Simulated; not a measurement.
# The gap of WSeS (P-3m1): a ladder of methods and an error budget

Wanted: the gap of WSeS (P-3m1) by functionals, hybrids and G0W0, carried to the basis limit, with what remains uncertain.

Main program and level: unnamed code; density functionals, hybrids, G0W0, plane waves, PAW.

### Step 1. The structure

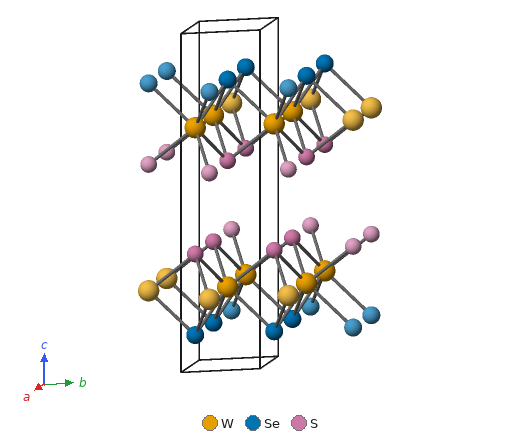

Start, viewed slightly off an axis; tungsten orange, selenium blue, sulfur pink. 2×2×1 cells are drawn. Some periodic images of atoms are drawn too.

As a file:

```cif
data_structure
_symmetry_space_group_name_H-M 'P-3m1'
_symmetry_Int_Tables_number 164
_cell_length_a 3.2481
_cell_length_b 3.2481
_cell_length_c 13.4588
_cell_angle_alpha 90.000
_cell_angle_beta 90.000
_cell_angle_gamma 120.000
_cell_volume 122.97
loop_
_atom_site_label
_atom_site_type_symbol
_atom_site_symmetry_multiplicity
_atom_site_Wyckoff_symbol
_atom_site_fract_x
_atom_site_fract_y
_atom_site_fract_z
_atom_site_occupancy
W1 W 2 d 0.33333 0.66667 0.25685 1
Se1 Se 2 d 0.33333 0.66667 0.86928 1
S1 S 2 d 0.66667 0.33333 0.37024 1
```

The cell and positions are those that the Materials Project relaxed with its own functionals (PBE, PBE+U or r2SCAN), kept fixed. At the settings of the band run the largest force is still 0.34 eV/Å. Spin-orbit coupling is left out unless a step names it.

### Step 2. LDA bands

Levels along a band path, at the cheap level, show where the edges lie and whether the meshes to come will hold them.

This step: DFT, LDA, plane waves, PAW; PAW set soft_1.

Input file input.yaml:

```yaml
crystal:
  lattice:
    - [3.2481130316, 0.0, 0.0]
    - [-1.6240565158, 2.8129483997, 0.0]
    - [0.0, 0.0, 13.4587627587]
  atoms:
    - { symbol: W, position: [0.33333333, 0.66666667, 0.25684664] }
    - { symbol: W, position: [0.66666667, 0.33333333, 0.74315336] }
    - { symbol: Se, position: [0.33333333, 0.66666667, 0.86927589] }
    - { symbol: Se, position: [0.66666667, 0.33333333, 0.13072411] }
    - { symbol: S, position: [0.66666667, 0.33333333, 0.37023793] }
    - { symbol: S, position: [0.33333333, 0.66666667, 0.62976207] }
kpoints:
  mp_grid: { grid: [12, 12, 2] }
  band_path:
    path:
      - [[0.0, 0.0, 0.0], [0.5, 0.0, 0.0], [0.33333333, 0.33333333, 0.0], [0.0, 0.0, 0.0], [0.0, 0.0, 0.5], [0.5, 0.0, 0.5], [0.33333333, 0.33333333, 0.5], [0.0, 0.0, 0.5]]
      - [[0.5, 0.0, 0.5], [0.5, 0.0, 0.0]]
      - [[0.33333333, 0.33333333, 0.5], [0.33333333, 0.33333333, 0.0]]
    npoints: 10
hamiltonian:
  xc: lda
  pseudopotentials: { kind: paw, paw: { folder: soft_1 }, xc_functional: pbe }
scf:
  occupations: { method: fermi_dirac, width: 0.02 }
  n_extra_bands: 6
output:
  eigenvalues: true
  forces: true
  stress: true
  write_density: true
  write_potential: true
  elf: true
  volumetric_format: npy
```

Run with:

```console
> dft run input.yaml --threads 4 --pin off --max-ram 138240MiB --backend cuda --events-out ev --progress --plain --runs-dir out --devices 1 --max-vram 26GiB
```

Numbers of over 12 decimals in the logs are rounded to 6 here.

What it wrote:

```text
scf.n_extra_bands = 6 over 36 filled bands (N_el = 72.0): the run solves 42 bands
GPUs: using 1 of 1 available (devices: 1).
Engine: dft, x86_64-unknown-linux-gnu
Pseudopotentials: kind: paw
Pseudopotential: W, paw, valence charge 14, recommended cutoff 420 eV (normal), soft_1/W.paw
Pseudopotential: Se, paw, valence charge 16, recommended cutoff 420 eV (normal), soft_1/Se.paw
Pseudopotential: S, paw, valence charge 6, recommended cutoff 420 eV (normal), soft_1/S.paw
Functional definition: SPW92
  exchange = slater_x
  correlation = pw_c
device memory: the entry about to start is reckoned to put 3.4 GiB on a device that reports 56.3 GiB free (of which the cap on the GPU budget leaves the run 26.0 GiB)
GPU FFT provider: cuFFT
GPU libraries: cuBLAS 13.8.2, cuFFT 12.4.0, cuSOLVER 12.3.4
Crystal: 6 atoms, lattice volume = 122.970 Å³
Basis set: ecut = 420 eV, 2457 PW (Γ)
Bands: 42, of which v1, the nominal top of the filled ones, is band 36 counted from 1 (35 counted from 0)
Symmetry: 12 space group operations
Space group: P-3m1 (ITA 164), of the structure as read, at distance tolerance 5.0e-5 Å
k-points: 38 of 288
Non-local potential: W, projectors of the file, l = 0: 3, l = 1: 2, l = 2: 2, l = 3: 1
Non-local potential: Se, projectors of the file, l = 0: 2, l = 1: 2, l = 2: 3, l = 3: 1
Non-local potential: S, projectors of the file, l = 0: 2, l = 1: 2, l = 2: 1
PAW form: soft (Blöchl's): semilocal exchange-correlation on the pseudo side does not see the compensation charge
PAW frozen core: W, regenerated for the run's functional, and the local potential with it (the file was generated under x = pbe(κ = 0.804, μ = 0.219515), c = pbe(β = 0.066725))
PAW frozen core: Se, regenerated for the run's functional, and the local potential with it (the file was generated under x = pbe(κ = 0.804, μ = 0.219515), c = pbe(β = 0.066725))
PAW frozen core: S, regenerated for the run's functional, and the local potential with it (the file was generated under x = pbe(κ = 0.804, μ = 0.219515), c = pbe(β = 0.066725))
PAW one-centre angular grid: W, 590 points (default); XC on 64 Gauss nodes
PAW one-centre angular grid: Se, 590 points (default); XC on 64 Gauss nodes
PAW one-centre angular grid: S, 110 points (default); XC on 64 Gauss nodes
Initial density: superposition of atomic densities (chi_scale 0.1, normalization cell, long waves kept (reshape's long-wave potential 0.13 eV rms))
Initial wavefunctions: pseudopotential atomic-orbital guess
GPU buffer pool allocated for 51840 grid points (all kernels)
GPU transforms: local potential and band sums: pruned to the plane-wave sphere, on 24×24×90
Functional: x = slater, c = lda
SCF iter   1: F=—  HF=-32772.542327 eV  |F-HF|=—  |Δ(HF+E_count)|=         —  Δρ=3.63e-2  dr2=5.95e0  ethr=3.10e-3  ⟨swp⟩=7.6  Hψ=6603  notcnv=0
preconditioner: auto → Resta (q_TF=auto, 2.495 Å⁻¹)  ε∞=7.2  [insulator: Δε(μ)=0.875 eV  Ē_g=8.093 eV  σ=0.020 eV  W_gap=1.00  n_scr=40 (ndim 8)  ℏωp=20.1 eV  f_vac=0.062  D(μ)=0.00/eV (n_scr^D=0)  ε∞_Penn≈7.2]
SCF iter   2: F=—  HF=-32771.665407 eV  |F-HF|=—  |Δ(HF+E_count)|=   8.77e-1  Δρ=2.16e-2  dr2=9.10e-1  ethr=3.10e-3  ⟨swp⟩=3.0  Hψ=2547  notcnv=0
SCF iter   3: F=—  HF=-32771.422911 eV  |F-HF|=—  |Δ(HF+E_count)|=   2.42e-1  Δρ=7.95e-3  dr2=2.62e-1  ethr=1.26e-3  ⟨swp⟩=2.4  Hψ=2392  notcnv=0
SCF iter   4: F=—  HF=-32771.369665 eV  |F-HF|=—  |Δ(HF+E_count)|=   5.32e-2  Δρ=2.39e-3  dr2=1.15e-2  ethr=3.64e-4  ⟨swp⟩=3.0  Hψ=2721  notcnv=0
SCF iter   5: F=—  HF=-32771.366867 eV  |F-HF|=—  |Δ(HF+E_count)|=   2.80e-3  Δρ=1.04e-3  dr2=2.77e-3  ethr=1.60e-5  ⟨swp⟩=2.1  Hψ=3120  notcnv=0
SCF iter   6: F=—  HF=-32771.366616 eV  |F-HF|=—  |Δ(HF+E_count)|=   2.50e-4  Δρ=3.68e-4  dr2=2.12e-4  ethr=3.85e-6  ⟨swp⟩=2.0  Hψ=2855  notcnv=0
SCF iter   7: F=—  HF=-32771.366636 eV  |F-HF|=—  |Δ(HF+E_count)|=   1.97e-5  Δρ=1.42e-4  dr2=6.63e-5  ethr=2.94e-7  ⟨swp⟩=2.4  Hψ=2941  notcnv=0
SCF iter   8: F=—  HF=-32771.366804 eV  |F-HF|=—  |Δ(HF+E_count)|=   1.68e-4  Δρ=4.96e-5  dr2=5.04e-6  ethr=9.21e-8  ⟨swp⟩=2.0  Hψ=2801  notcnv=0
SCF iter   9: F=—  HF=-32771.366805 eV  |F-HF|=—  |Δ(HF+E_count)|=   1.65e-6  Δρ=1.56e-5  dr2=5.75e-7  ethr=7.01e-9  ⟨swp⟩=2.1  Hψ=3031  notcnv=0
SCF iter  10: F=-32771.366805 eV  HF=-32771.366805 eV  |F-HF|=4.93e-9  |Δ(HF+E_count)|=   1.09e-7  Δρ=3.54e-6  dr2=1.76e-8  ethr=1.39e-10  ⟨swp⟩=12.2  Hψ=14821  notcnv=0
SCF 1 converged in 10 iterations: F = -32771.366805 eV  dr2 = 1.76e-8
[...]
device memory: the entry about to start is reckoned to put 5.5 GiB on a device that reports 55.7 GiB free (of which the cap on the GPU budget leaves the run 26.0 GiB)
NSCF: frozen V_eff on 93 k-points, pencils in batches of 32, up to order 188
SCF converged after 10 iterations
Free energy (F): -32771.366805 eV
Harris-Foulkes:  -32771.366805 eV  (|F-HF|=4.93e-9)
Internal energy: -32771.366805 eV  (E = F + TS)
E sigma→0 (E₀):  -32771.366805 eV
Fermi energy:    11.059567 eV
--- Per-component energies (eV) ---
  E_band       = -1168.798766
  E_kinetic    = 1279.453067
  E_local      = -10873.123195  (includes V_loc(G=0)·N_el)
  E_nonlocal   = -668.198050
  E_hartree    = 5323.578909
  E_xc         = -878.052048
  E_vxc        = -810.645928  (∫ρ·V_xc dr)
  E_paw        = -21894.133207  (= ΣΔE_a)
  E_vpaw       = -743.440122  (= ΣTr[D̂ρ^β])
  E_aug_tail   = -0.000454  (compensation charges beyond the density's cutoff)
  E_ewald      = -5066.199442
  E_core_change = 5.307614  (= ΣΔE_core)
  E_smearing   = -0.000000  (= −TS)
  E_closure    = 0.000000  (closes the sum)
  Σ components = -32771.366805   (vs F -32771.366805, Δ=0.00e0)
--- Forces (eV/Å), atoms counted from 1 ---
  atom   1  W     -0.00000000     0.00000000     0.02256050
  atom   2  W     -0.00000000    -0.00000000    -0.02256050
  atom   3  Se    -0.00000000     0.00000000    -0.31209630
  atom   4  Se     0.00000000    -0.00000000     0.31209630
  atom   5  S     -0.00000000    -0.00000000    -0.33704659
  atom   6  S      0.00000000     0.00000000     0.33704659
  max |Σ_I F_I| component: 5.55e-17 eV/Å
--- Stress (GPa, compression-positive) ---
       -5.877721       0.000000      -0.000000
       -0.000000      -5.877721       0.000000
       -0.000000       0.000000      -4.253876
  P = ⅓ Tr σ = -5.3364 GPa (-53.364 kbar)
--- Band table (eV; the first three rows and the last of 38) ---
  k-point 0: bands = [... 32 lower, 8.7954, 8.8372, 9.6851, 10.5556, 13.0184, 13.0184, 13.0320, 13.0320, ... 2 higher]
  k-point 1: bands = [... 32 lower, 8.7884, 8.7884, 10.0759, 10.4426, 13.0165, 13.0165, 13.0316, 13.0316, ... 2 higher]
  k-point 2: bands = [... 32 lower, 8.7209, 9.1799, 9.6985, 10.4055, 12.8094, 12.8644, 12.9107, 13.0484, ... 2 higher]
  k-point 37: bands = [... 32 lower, 7.8327, 7.8327, 10.0434, 10.1050, 11.7501, 11.7501, 13.0983, 13.2140, ... 2 higher]
```

Elapsed: 7.2 s, on 1 × NVIDIA H100 80GB HBM3 (shared by 3 runs) with 4 threads of AMD EPYC 7R13 (Zen 3), shared host; peak memory 0.99 GiB.

This step gave:

```
pressure             : -5.336 GPa
filled bands         : 36
gap                  : 1.044 eV
valence top at       : Γ
conduction bottom at : k = (0.167, 0.167, 0.000)
least direct gap     : 1.609 eV
```

The gap is indirect, with the least direct gap 0.57 eV higher. The pressure of -5 GPa says that this functional would shrink the cell; it is kept.

The electronic bands at the labelled points (eV, zero at the top of the highest nominally filled band):

| point | band 33 | band 34 | band 35 | band 36 | band 37 | band 38 | band 39 | band 40 |
| --- | --- | --- | --- | --- | --- | --- | --- | --- |
| Γ | -1.76 | -1.72 | -0.87 | 0.00 | 2.46 | 2.46 | 2.48 | 2.48 |
| M | -1.52 | -1.42 | -1.38 | -1.29 | 2.12 | 2.14 | 2.40 | 2.55 |
| K | -2.67 | -2.67 | -0.54 | -0.41 | 1.20 | 1.20 | 2.26 | 3.03 |
| Γ | -1.76 | -1.72 | -0.87 | 0.00 | 2.46 | 2.46 | 2.48 | 2.48 |
| A | -1.77 | -1.77 | -0.48 | -0.11 | 2.46 | 2.46 | 2.48 | 2.48 |
| L | -1.49 | -1.46 | -1.36 | -1.31 | 2.13 | 2.13 | 2.47 | 2.51 |
| H | -2.72 | -2.72 | -0.51 | -0.45 | 1.19 | 1.19 | 2.54 | 2.66 |
| A | -1.77 | -1.77 | -0.48 | -0.11 | 2.46 | 2.46 | 2.48 | 2.48 |
| jump to L | -1.49 | -1.46 | -1.36 | -1.31 | 2.13 | 2.13 | 2.47 | 2.51 |
| M | -1.52 | -1.42 | -1.38 | -1.29 | 2.12 | 2.14 | 2.40 | 2.55 |
| jump to H | -2.72 | -2.72 | -0.51 | -0.45 | 1.19 | 1.19 | 2.54 | 2.66 |
| K | -2.67 | -2.67 | -0.54 | -0.41 | 1.20 | 1.20 | 2.26 | 3.03 |

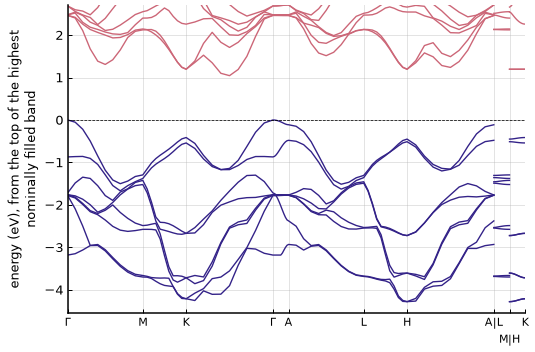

Electronic bands along the path; lines of filled and empty bands in two colours.

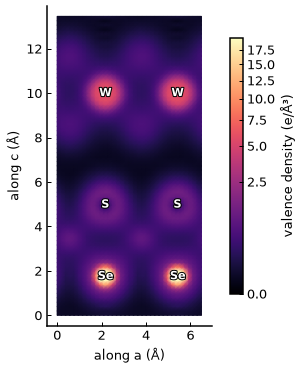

Valence density in the ac plane at fractional y = 0.333, with atoms of W and Se and S within 0.2 Å of it. It is the smooth field of the valence electrons, not physical close to the nuclei. The colour scale is stretched toward low values.

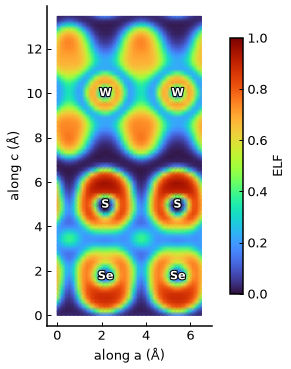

ELF in the ac plane at fractional y = 0.333, with atoms of W and Se and S within 0.2 Å of it. It is the smooth field of the valence electrons, not physical close to the nuclei.

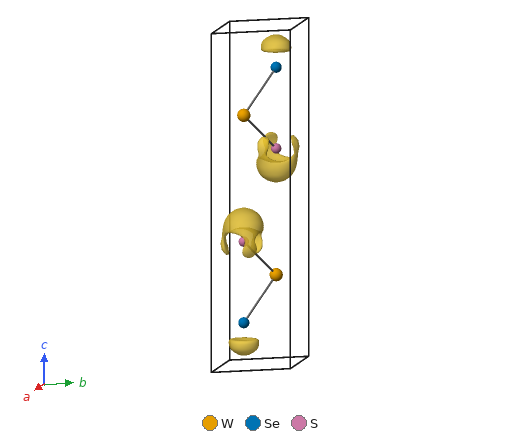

Surface of ELF = 0.85.

### Step 3. LDA+SOC

The many-body steps leave out spin-orbit coupling, so its effect is taken from a two-component run, with twice the bands.

This step: DFT, LDA with spin-orbit coupling, plane waves, PAW; PAW set soft_1.

Input file input.yaml:

```yaml
crystal:
  lattice:
    - [3.2481130316, 0.0, 0.0]
    - [-1.6240565158, 2.8129483997, 0.0]
    - [0.0, 0.0, 13.4587627587]
  atoms:
    - { symbol: W, position: [0.33333333, 0.66666667, 0.25684664] }
    - { symbol: W, position: [0.66666667, 0.33333333, 0.74315336] }
    - { symbol: Se, position: [0.33333333, 0.66666667, 0.86927589] }
    - { symbol: Se, position: [0.66666667, 0.33333333, 0.13072411] }
    - { symbol: S, position: [0.66666667, 0.33333333, 0.37023793] }
    - { symbol: S, position: [0.33333333, 0.66666667, 0.62976207] }
kpoints:
  mp_grid: { grid: [12, 12, 2] }
  band_path:
    path:
      - [0.0, 0.0, 0.0]
      - [0.5, 0.0, 0.0]
      - [0.33333333, 0.33333333, 0.0]
      - [0.0, 0.0, 0.5]
      - [0.5, 0.0, 0.5]
      - [0.33333333, 0.33333333, 0.5]
      - [0.1666666667, 0.1666666667, 0.0]
    npoints: 1
hamiltonian:
  xc: lda
  pseudopotentials: { kind: paw_fr, paw: { folder: soft_1 }, xc_functional: pbe }
scf:
  occupations: { method: fermi_dirac, width: 0.02 }
  n_extra_bands: 12
magnetization:
  noncollinear: true
  spin_orbit: true
output:
  eigenvalues: true
  forces: true
  stress: true
```

What it wrote:

```text
[...]
GPUs: using 1 of 1 available (devices: 1).
[...]
non-collinear run that drives no moment, with spin-orbit: no starting moment large enough to seed its density (crystal.atoms[].spin), no starting occupations that ask for one, no magnetisation constraint and no magnetic field, so the semilocal B_xc is pinned to zero
[...]
k-point 1: bands = [... 68 lower, 10.1320, 10.1320, 10.4680, 10.4680, 12.9235, 12.9235, 12.9256, 12.9256, ... 8 higher]
  k-point 2: bands = [... 68 lower, 9.7415, 9.7415, 10.4358, 10.4358, 12.7385, 12.7385, 12.8180, 12.8180, ... 8 higher]
  k-point 37: bands = [... 68 lower, 9.8617, 9.8617, 10.3127, 10.3127, 11.7181, 11.7181, 11.7474, 11.7474, ... 8 higher]
[key lines of the parts left out:]
SCF converged after 10 iterations
Magnetization: |M| = 0.0000 μB,  M = (+0.0000, +0.0000, +0.0000) μB
Free energy (F): -32818.962976 eV
Fermi energy:    11.069656 eV
P = ⅓ Tr σ = -5.3108 GPa (-53.108 kbar)
```

Run time: 15 s. Hardware: 1 × NVIDIA H100 80GB HBM3 (shared by 3 runs) with 4 threads; peak memory 1 GiB.

This step gave:

| Property | Result |
| --- | --- |
| pressure | -5.311 GPa |
| gap | 0.9929 eV |
| valence top at | Γ |
| conduction bottom at | k = (0.167, 0.167, 0.000) |
| least direct gap | 1.392 eV |

The gap stands −0.05 eV against LDA.

### Step 4. HSE06

The screened hybrid is the usual rung above semilocal functionals: a quarter of exact exchange, cut off beyond a few ångström.

This step: DFT, HSE06, plane waves, PAW; PAW set soft_1.

Edit input.yaml of step 3 so:

```diff
@@ -13,3 +13,3 @@
 kpoints:
-  mp_grid: { grid: [12, 12, 2] }
+  mp_grid: { grid: [6, 6, 2] }
   band_path:
@@ -25,13 +25,8 @@
 hamiltonian:
-  xc: lda
-  pseudopotentials: { kind: paw_fr, paw: { folder: soft_1 }, xc_functional: pbe }
+  xc: hse06
+  pseudopotentials: { kind: paw, paw: { folder: soft_1 } }
 scf:
-  occupations: { method: fermi_dirac, width: 0.02 }
-  n_extra_bands: 12
-magnetization:
-  noncollinear: true
-  spin_orbit: true
+  occupations: { method: fixed }
+  n_extra_bands: 6
 output:
   eigenvalues: true
-  forces: true
-  stress: true
```

What it wrote:

```text
[...]
GPUs: using 1 of 1 available (devices: 1).
[...]
davidson cushion auto → on  (no smearing: the cushion is to keep the highest requested band from converging to the state above it; pin scf.eigensolver.cushion to override)
[...]
GPU FFT provider: cuFFT
GPU libraries: cuBLAS 13.8.2, cuFFT 12.4.0, cuSOLVER 12.3.4
Crystal: 6 atoms, lattice volume = 122.970 Å³
Basis set: ecut = 420 eV, 2457 PW (Γ)
[...]
Fermi energy:    10.508259 eV
[...]
--- Band table (eV; the first three rows and the last of 14) ---
  k-point 0: bands = [... 32 lower, 8.5612, 8.5612, 9.6207, 10.5083, 13.6725, 13.6725, 13.6886, 13.6886, ... 2 higher]
  k-point 1: bands = [... 32 lower, 8.5533, 8.5533, 10.0272, 10.3568, 13.6690, 13.6690, 13.6898, 13.6898, ... 2 higher]
  k-point 2: bands = [... 32 lower, 8.1645, 8.7923, 9.4829, 9.8225, 12.7230, 13.2698, 13.3860, 13.4408, ... 2 higher]
  k-point 13: bands = [... 32 lower, 7.3475, 7.3475, 10.0216, 10.0811, 12.2122, 12.2122, 13.8090, 13.9772, ... 2 higher]
[key lines of the parts left out:]
Free energy (F): -33524.092368 eV
```

It took 20 s on 1 × NVIDIA H100 80GB HBM3 (shared by 3 runs) with 4 threads; peak memory 1.4 GiB.

This step gave:

```
gap                  : 1.647 eV
valence top at       : Γ
conduction bottom at : k = (0.167, 0.167, 0.000)
least direct gap     : 2.094 eV
```

The gap stands +0.60 eV against LDA.

### Step 5. HSE06+SOC

This step: DFT, HSE06 with spin-orbit coupling, plane waves, PAW; PAW set soft_1.

Edit input.yaml of step 4 so:

```diff
@@ -26,6 +26,9 @@
   xc: hse06
-  pseudopotentials: { kind: paw, paw: { folder: soft_1 } }
+  pseudopotentials: { kind: paw_fr, paw: { folder: soft_1 } }
 scf:
   occupations: { method: fixed }
-  n_extra_bands: 6
+  n_extra_bands: 12
+magnetization:
+  noncollinear: true
+  spin_orbit: true
 output:
```

What it wrote:

```text
[...]
GPUs: using 1 of 1 available (devices: 1).
[...]
GPU FFT provider: cuFFT
GPU libraries: cuBLAS 13.8.2, cuFFT 12.4.0, cuSOLVER 12.3.4
Crystal: 6 atoms, lattice volume = 122.970 Å³
Basis set: ecut = 420 eV, 2457 PW (Γ)
Bands: 84, of which v1, the nominal top of the filled ones, is band 72 counted from 1 (71 counted from 0)
Symmetry: 12 space group operations + 12 with time reversal
[...]
--- Band table (eV; the first three rows and the last of 14) ---
  k-point 0: bands = [... 68 lower, 9.6842, 9.6842, 10.5524, 10.5524, 13.5613, 13.5613, 13.5817, 13.5817, ... 8 higher]
  k-point 1: bands = [... 68 lower, 10.0921, 10.0921, 10.3905, 10.3905, 13.5694, 13.5694, 13.5717, 13.5717, ... 8 higher]
  k-point 2: bands = [... 68 lower, 9.5165, 9.5165, 9.8537, 9.8537, 12.7063, 12.7063, 13.2070, 13.2070, ... 8 higher]
  k-point 13: bands = [... 68 lower, 9.7999, 9.7999, 10.3396, 10.3396, 12.1931, 12.1931, 12.1947, 12.1947, ... 8 higher]
[key lines of the parts left out:]
Magnetization: |M| = 0.0000 μB,  M = (+0.0000, +0.0000, +0.0000) μB
Free energy (F): -33534.572840 eV
Fermi energy:    10.552442 eV
```

Elapsed: 89 s, on 1 × NVIDIA H100 80GB HBM3 (shared by 3 runs) with 4 threads; peak memory 2.7 GiB; 3.7 min of CPU time.

This step gave:

```yaml
gap: 1.581 eV
valence_top_at: Γ
conduction_bottom_at: k = (0.167, 0.167, 0.000)
least_direct_gap: 1.844 eV
```

The gap stands −0.07 eV against HSE06.

[end of part 1 of 2]

[Paths, hosts, dates, memory and timing lines, banners, echoed tables and standing remarks are left out of the program output.]

[Logs are printed without paths, hosts, clocks, repeated set-up lines and the standing remarks that a program may print on its own settings, such as how far it seeks lower states.]

[Runs of the session that timed out or met a known fault of the program may be left out.]

[Cells called generated may have been cut or substituted from an entry of the Crystallography Open Database or the Materials Project.]

[Hosts, paths, dates, database ids (printed as entryN), source tags and the programs' standing remarks are cut or masked in the printed files.]
